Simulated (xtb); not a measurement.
# CH6BNZn (charge +1): property calculation

System: CH6BNZn, charge +1, multiplicity 2.
Method: GFN1-xTB, ALPB solvent toluene (xtb 6.7.1).

The geometry is that of the parent species in another charge or spin state. The geometry comes from this level: GFN2-xTB.

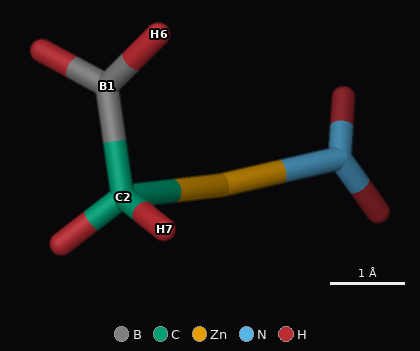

Figure 1. The structure as given in the input (stick view, seen at a tilt; atoms are numbered from 1 in the order of the input). Sticks mark near contacts. Bond lengths as drawn: B–C 1.52 Å, B–H 1.17 to 1.18 Å, C–H 1.08 to 1.09 Å, C–Zn 2.04 Å, H–N 1.01 Å and N–Zn 1.85 Å.

**Input file (mol.xyz)**
```
10

B     -1.54861    -0.27415    -0.71563
C     -0.40688    -1.27214    -0.62547
Zn     0.85183     0.16315     0.09118
N      1.59088     1.32329     1.32855
H     -1.74864     0.30522    -1.71820
H     -2.24514    -0.08509     0.21127
H     -0.44815    -2.03166     0.15109
H     -0.01308    -1.69118    -1.54497
H      1.40366     2.31201     1.22799
H      2.56415     1.25055     1.59419
```

Launched with:
```bash
xtb mol.xyz -c 1 -u 1 --gfn1 --alpb toluene reference --fod > out.txt
```

**The program's output**
```
* xtb version 6.7.1
   ID    Z sym.   atoms
    1    5 B      1
    2    6 C      2
    3   30 Zn     3
    4    7 N      4
    5    1 H      5-10

           -------------------------------------------------
          |                Calculation Setup                |
           -------------------------------------------------

          program call               : xtb mol.xyz -c 1 -u 1 --gfn1 --alpb toluene reference --fod
          coordinate file            : mol.xyz
          omp threads                :                     1

molecular fragmentation (1/2 indicates fragments):
1112121122
# atoms in fragment 1/2:     6     4
 fragment masses (1/2) :       91.22       17.03
CMA distance (Bohr)    :   4.273
constraining FC (au)   :  0.0500
########################################################################
[WARNING] Please study the warnings concerning your input carefully
-1- prog_main_parseArguments: The use of '--gfn1' is discouraged, please use '--gfn 1' next time
########################################################################

           -------------------------------------------------
          |                 G F N 1 - x T B                 |
           -------------------------------------------------

      * Hamiltonian:
        H0-scaling (s, p, d)           1.850000    2.250000    2.000000
        zeta-weighting                 0.000000
      * Dispersion:
        s8                             2.400000
        a1                             0.630000
        a2                             5.000000
        s9                             0.000000
      * Repulsion:
        kExp                           1.500000
        rExp                           1.000000
      * Coulomb:
        alpha                          2.000000
        third order                    atomic
        anisotropic                    false
      * Halogen bond correction:
        rad-scale                      1.300000
        damping                        0.440000

      * Solvation model:               ALPB
        Solvent                        toluene
        Parameter file                 internal GFN1-xTB/ALPB
        Dielectric constant                2.3741E+00
        Reference state                gsolv=reference [X=1]
        Free energy shift                  2.1504E-03 Eh       1.3494E+00 kcal/mol
        Temperature                        2.9815E+02 K
        Density                            8.6700E-01 kg/L
        Solvent mass                       9.2140E+01 g/mol
        Interaction kernel             P16
        Born radius scaling (c1)           1.4996E+00
        Born radii integrator          GBOBC
        Born offset                        0.0000E+00 a0       0.0000E+00 AA
        H-bond correction              false
        Ion screening                  false
        Surface tension                    1.0000E-05 Eh       1.5569E+01 dyn/cm
        Grid points                               230 per atom

          ...................................................
          :                      SETUP                      :
          :.................................................:
          :  # basis functions                  28          :
          :  # atomic orbitals                  28          :
          :  # shells                           20          :
          :  # electrons                        19          :
          :  # halogen bonds                     0          :
          :  max. iterations                   250          :
          :  Hamiltonian                  GFN1-xTB          :
          :  restarted?                      false          :
          :  GBSA solvation                   true          :
          :  PC potential                    false          :
          :  electronic temp.         5000.0000000     K    :
          :  accuracy                    1.0000000          :
          :  -> integral cutoff          0.2500000E+02      :
          :  -> integral neglect         0.1000000E-07      :
          :  -> SCF convergence          0.1000000E-05 Eh   :
          :  -> wf. convergence          0.2000000E-04 e    :
          :  Broyden damping             0.4000000          :
          :  net charge                          1          :
          :  unpaired electrons                  1          :
          ...................................................

 iter      E             dE          RMSdq      gap      omega  full diag
   1    -10.3421939 -0.103422E+02  0.701E+00    3.31       0.0  T
   2    -10.3528622 -0.106684E-01  0.453E+00    4.34       1.0  T
   3    -10.3039724  0.488898E-01  0.321E+00    2.93       1.0  T
   4    -10.3878535 -0.838811E-01  0.414E-01    3.91       1.0  T
   5    -10.3889064 -0.105294E-02  0.123E-01    3.96       1.0  T
   6    -10.3889480 -0.416377E-04  0.218E-02    3.96       1.5  T
   7    -10.3889477  0.341493E-06  0.185E-02    3.95       1.7  T
   8    -10.3889524 -0.468373E-05  0.230E-03    3.96      13.7  T
   9    -10.3889524  0.179763E-07  0.190E-03    3.96      16.7  T
  10    -10.3889524 -0.402558E-07  0.140E-04    3.96     226.3  T
  11    -10.3889524 -0.180380E-09  0.208E-05    3.96    1517.3  T

   *** convergence criteria satisfied after 11 iterations ***

         #    Occupation            Energy/Eh            Energy/eV
      -------------------------------------------------------------
         1        2.0000           -0.8343670             -22.7043
       ...           ...                  ...                  ...
         4        1.9996           -0.6360299             -17.3073
         5        1.9986           -0.6171278             -16.7929
         6        1.9965           -0.6025156             -16.3953
         7        1.9520           -0.5601354             -15.2421
         8        1.8121           -0.5360594             -14.5869
         9        1.7920           -0.5340607             -14.5325
        10        1.4363           -0.5092308             -13.8569 (HOMO)
        11        0.0112           -0.3637601              -9.8984 (LUMO)
        12        0.0019           -0.3351212              -9.1191
        13        0.0000           -0.2475033              -6.7349
        14        0.0000           -0.2142719              -5.8306
        15        0.0000           -0.1906902              -5.1889
       ...           ...                  ...                  ...
        28                          0.7116503              19.3650
      -------------------------------------------------------------
                  HL-Gap            0.1454708 Eh            3.9585 eV
             Fermi-level           -0.4737596 Eh          -12.8917 eV

 SCC (total)                   0 d,  0 h,  0 min,  0.004 sec
 SCC setup                      ...        0 min,  0.000 sec (  4.094%)
 Dispersion                     ...        0 min,  0.000 sec (  0.562%)
 classical contributions        ...        0 min,  0.000 sec (  0.164%)
 integral evaluation            ...        0 min,  0.001 sec ( 23.186%)
 iterations                     ...        0 min,  0.001 sec ( 27.199%)
 molecular gradient             ...        0 min,  0.002 sec ( 43.145%)
 printout                       ...        0 min,  0.000 sec (  1.532%)

         :::::::::::::::::::::::::::::::::::::::::::::::::::::
         ::                     SUMMARY                     ::
         :::::::::::::::::::::::::::::::::::::::::::::::::::::
         :: total energy             -10.263721631724 Eh    ::
         :: total w/o Gsasa/hb       -10.255784915249 Eh    ::
         :: gradient norm              0.028673985285 Eh/a0 ::
         :: HOMO-LUMO gap              3.958461459348 eV    ::
         ::.................................................::
         :: SCC energy               -10.388952401595 Eh    ::
         :: -> electrostatic           0.110706731190 Eh    ::
         :: -> Gsolv                  -0.060710758406 Eh    ::
         ::    -> Gelec               -0.052774041931 Eh    ::
         ::    -> Gsasa               -0.010087148923 Eh    ::
         ::    -> Ghb                  0.000000000000 Eh    ::
         ::    -> Gshift               0.002150432448 Eh    ::
         :: repulsion energy           0.127831933092 Eh    ::
         :: dispersion energy         -0.002601163220 Eh    ::
         :: halogen bond corr.         0.000000000000 Eh    ::
         :: add. restraining           0.000000000000 Eh    ::
         :: total charge               1.000000000010 e     ::
         :::::::::::::::::::::::::::::::::::::::::::::::::::::

           -------------------------------------------------
          |                Property Printout                |
           -------------------------------------------------

    * Orbital Energies and Occupations

         #    Occupation            Energy/Eh            Energy/eV
      -------------------------------------------------------------
         1        2.0000           -0.8343670             -22.7043
         2        2.0000           -0.7094179             -19.3042
         3        1.9998           -0.6513376             -17.7238
         4        1.9996           -0.6360299             -17.3073
         5        1.9986           -0.6171278             -16.7929
         6        1.9965           -0.6025156             -16.3953
         7        1.9520           -0.5601354             -15.2421
         8        1.8121           -0.5360594             -14.5869
         9        1.7920           -0.5340607             -14.5325
        10        1.4363           -0.5092308             -13.8569 (HOMO)
        11        0.0112           -0.3637601              -9.8984 (LUMO)
        12        0.0019           -0.3351212              -9.1191
        13        0.0000           -0.2475033              -6.7349
        14        0.0000           -0.2142719              -5.8306
        15        0.0000           -0.1906902              -5.1889
        16                         -0.1665012              -4.5307
        17                         -0.1480567              -4.0288
        18                         -0.1243005              -3.3824
        19                         -0.1033233              -2.8116
        20                         -0.0633126              -1.7228
        21                          0.1187743               3.2320
       ...                                ...                  ...
        28                          0.7116503              19.3650
      -------------------------------------------------------------
                  HL-Gap            0.1454708 Eh            3.9585 eV
             Fermi-level           -0.4737596 Eh          -12.8917 eV

  Mulliken/CM5 charges         n(s)   n(p)   n(d)
     1B     0.21645 -0.10501   0.986  1.797  0.000
     2C    -0.13191 -0.19883   1.105  3.027  0.000
     3Zn    0.64558  0.83144   0.949  0.405  0.000
     4N    -0.44036 -0.93089   1.545  3.895  0.000
     5H    -0.00601  0.10089   1.006  0.000  0.000
     6H    -0.00593  0.10110   1.006  0.000  0.000
     7H     0.09891  0.15493   0.901  0.000  0.000
     8H     0.09779  0.15398   0.902  0.000  0.000
     9H     0.26164  0.44517   0.738  0.000  0.000
    10H     0.26384  0.44722   0.736  0.000  0.000

NFOD :     0.9167

 Loewdin FODpop      n(s)   n(p)   n(d)
     1B     0.1389   0.001  0.138  0.000
     2C     0.1750   0.002  0.173  0.000
     3Zn    0.0523   0.022  0.030  0.000
     4N     0.4126   0.005  0.407  0.000
     5H     0.0547   0.055  0.000  0.000
     6H     0.0538   0.054  0.000  0.000
     7H     0.0109   0.011  0.000  0.000
     8H     0.0106   0.011  0.000  0.000
     9H     0.0037   0.004  0.000  0.000
    10H     0.0040   0.004  0.000  0.000

Wiberg/Mayer (AO) data.
largest (>0.10) Wiberg bond orders for each atom

 ---------------------------------------------------------------------------
     #   Z sym  total        # sym  WBO       # sym  WBO       # sym  WBO
 ---------------------------------------------------------------------------
     1   5 B    3.112 --     2 C    1.167     5 H    0.859     6 H    0.854
                             3 Zn   0.191
     2   6 C    3.700 --     1 B    1.167     8 H    0.928     7 H    0.917
                             3 Zn   0.593
     3  30 Zn   1.662 --     4 N    0.711     2 C    0.593     1 B    0.191
     4   7 N    2.618 --    10 H    0.899     9 H    0.898     3 Zn   0.711
     5   1 H    0.903 --     1 B    0.859
     6   1 H    0.905 --     1 B    0.854
     7   1 H    0.975 --     2 C    0.917
     8   1 H    0.975 --     2 C    0.928
     9   1 H    0.927 --     4 N    0.898
    10   1 H    0.925 --     4 N    0.899
 ---------------------------------------------------------------------------

Topologies differ in total number of bonds
Writing topology from bond orders to xtbtopo.mol

 dipole moment from electron density (au)
     X       Y       Z
   1.7563   0.6535   0.0847  total (Debye):    4.768

 cube_pthr     :   0.050
 cube_step     :   0.400
 cube_boundoffset     :   3.000
 non-zero P (%):   1.970   nmat:       8
 Grid Boundaries (x y z) :
   7.8455412424455027        7.3690656973837045        6.0125824906086596
  -7.2426997114303360       -6.8392809783463644       -6.2469274273228406
 Total # of points       42408
 writing fod.cub
 N    (numint) :  0.490
cpu  time for cube

           -------------------------------------------------
          | TOTAL ENERGY              -10.263721631724 Eh   |
          | GRADIENT NORM               0.028673985285 Eh/α |
          | HOMO-LUMO GAP               3.958461459348 eV   |
           -------------------------------------------------

------------------------------------------------------------------------
------------------------------------------------------------------------
 total:
 *  cpu-time:     0 d,  0 h,  0 min,  0.052 sec
 * ratio c/w:     0.999 speedup
 SCF:
 *  cpu-time:     0 d,  0 h,  0 min,  0.004 sec
 * ratio c/w:     0.998 speedup
```

**File fod**
```
0.13894298
    0.17500752
    0.05233904
    0.41264801
    0.05466439
    0.05381479
    0.01093261
    0.01064323
    0.00370297
    0.00402919
```

**Standard error**
```
normal termination of xtb
```

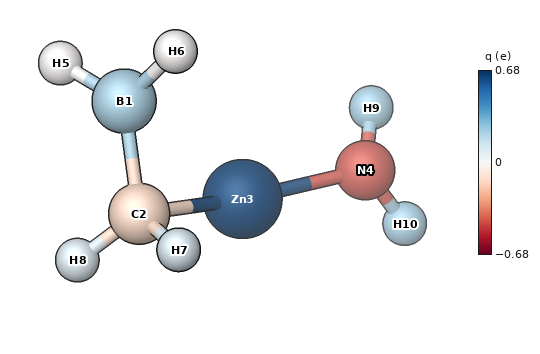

Figure 2. Mulliken charges, as the colour of each atom (ball-and-stick view, seen at a tilt; atoms are numbered from 1 in the order of the input). By element: B +0.22, C −0.13, Zn +0.65, N −0.44 and H −0.01 to +0.26 e.

**Results in brief**

- outcome: converged
- electrons treated: 19
- total energy: −10.263722 hartree
- dispersion energy: −0.002601 hartree
- solvation energy: −0.060711 hartree
- basis functions: 28
- hardware: 1 thread of Intel Xeon (Granite Rapids), 64 GiB of memory available, shared host
- peak memory: 0.071 GiB
